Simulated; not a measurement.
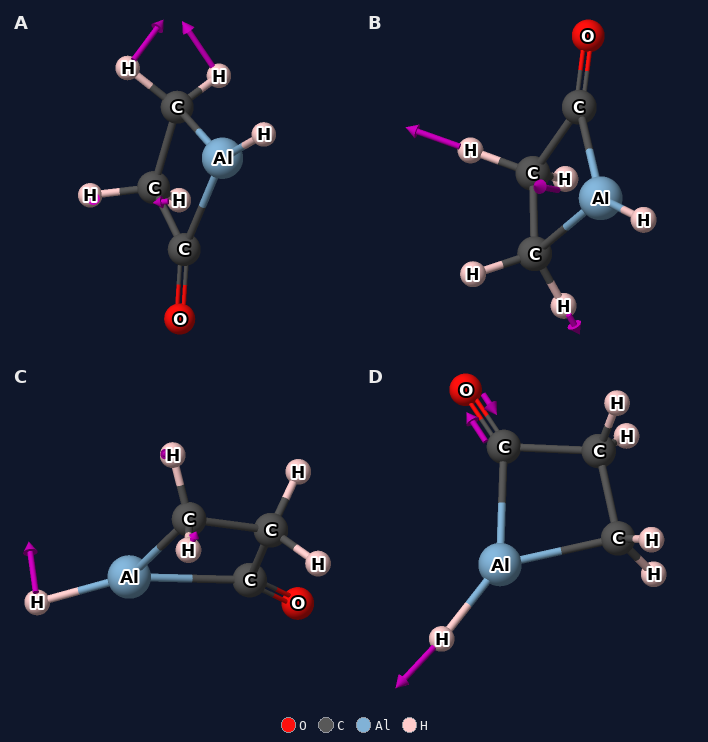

4 normal modes of one molecule or complex, as arrows. Harmonic vibrations computed with RKS PBE0-D4/def2-TZVP at a stationary point of the same level.

Match the panels to the wavenumbers 268 cm⁻¹, 1435 cm⁻¹, 1813 cm⁻¹, 3095 cm⁻¹.

Answer. A: 1435 cm⁻¹, H–C–H bending
B: 3095 cm⁻¹, out-of-phase stretching of 2 C–H bonds
C: 268 cm⁻¹, a torsion or out-of-plane motion in which bond lengths and bond angles hardly change
D: 1813 cm⁻¹

Time and hardware: the PBE0-D4/def2-TZVP vibrational analysis behind this (10 atoms in its input) took 4 min on 2 threads of Intel Xeon Platinum 8259CL. The host was shared with other jobs. The program was a development build.
